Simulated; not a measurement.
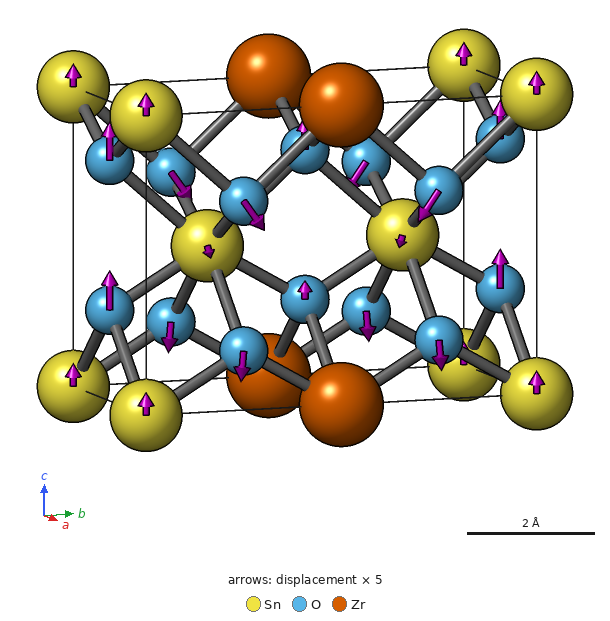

A relaxation of crystalline ZrSn$_{3}$O$_{8}$ (built on the tetragonal host type). The starting structure is drawn; purple arrows show the displacements (the part carried along by the change of the cell is left out), 5 times their true length.

A ball-and-stick model of the cell of the calculation, seen slightly off an axis.

These are results of DFT, PBE, plane waves, PAW, not measurements.

Input
```yaml
crystal:
  lattice:
    - [3.29601972, 0.0, 0.0]
    - [0.0, 6.59203945, 0.0]
    - [0.0, 0.0, 4.79102416]
  atoms:
    - { symbol: Sn, position: [0.5, 0.25, 0.5] }
    - { symbol: Sn, position: [0.0, 0.0, 0.0] }
    - { symbol: O, position: [0.5, 0.0, 0.30279212] }
    - { symbol: O, position: [0.0, 0.25, 0.19720788] }
    - { symbol: O, position: [0.0, 0.25, 0.69720788] }
    - { symbol: O, position: [0.5, 0.0, 0.80279212] }
    - { symbol: Sn, position: [0.5, 0.75, 0.5] }
    - { symbol: Zr, position: [0.0, 0.5, 0.0] }
    - { symbol: O, position: [0.5, 0.5, 0.30279212] }
    - { symbol: O, position: [0.0, 0.75, 0.19720788] }
    - { symbol: O, position: [0.0, 0.75, 0.69720788] }
    - { symbol: O, position: [0.5, 0.5, 0.80279212] }
kpoints:
  mp_grid: { grid: [8, 4, 6] }
hamiltonian:
  xc: pbe
scf:
  occupations: { method: fermi_dirac, width: 0.02 }
relax:
  f_tol: 0.005
  cell: {}
```

Atoms of which element are displaced furthest, and by how much?

Oxygen: up to 0.13 Å, against 0.08 Å for tin.

What did the optimiser do to the structure, and how much energy did it gain?

O3 moves most relative to the cell: 0.13 Å along +c. By element the largest moves are O 0.13 Å, Sn 0.08 Å, Zr 0.02 Å. The volume changes by +37.0 %, with a 3.296 → 3.538 Å (+7.3 %), b 6.592 → 7.346 Å (+11.4 %), c 4.791 → 5.488 Å (+14.5 %). Some distances before and after: Sn2–O11 2.196 → 2.650 Å, O6–Sn7 2.196 → 2.602 Å, Sn1–O12 2.196 → 2.573 Å, O5–Zr8 2.196 → 2.483 Å. Bond angles that change, for instance: Sn1–O3–Sn7 120.3° → 127.6°, O4–Sn2–O10 120.3° → 127.3°, Sn1–O12–Sn7 97.3° → 90.3°. The space group stays Pmm2 (No. 25). Over 14 accepted moves (18 points after the start) the energy falls by 9.208 eV per cell of the calculation. The largest force component goes from 1.6 to 0.0018 eV/Å. The pressure goes from 108.12 to 0.01 GPa. The line search rejected the trial step at point 7 of the run, counted from 0. The SCF was repeated 3 times at an unchanged geometry on a basis and grid sized afresh for the cell, which shifted the energy by 0.754 eV per cell of the calculation at most.

Time and hardware: the PBE relaxation behind this (12 atoms in its input) needed 53 s of wall time on one NVIDIA H100 GPU, with 2 threads of AMD EPYC 7R13 (Zen 3). The machine was shared with other jobs. The program was a development build.
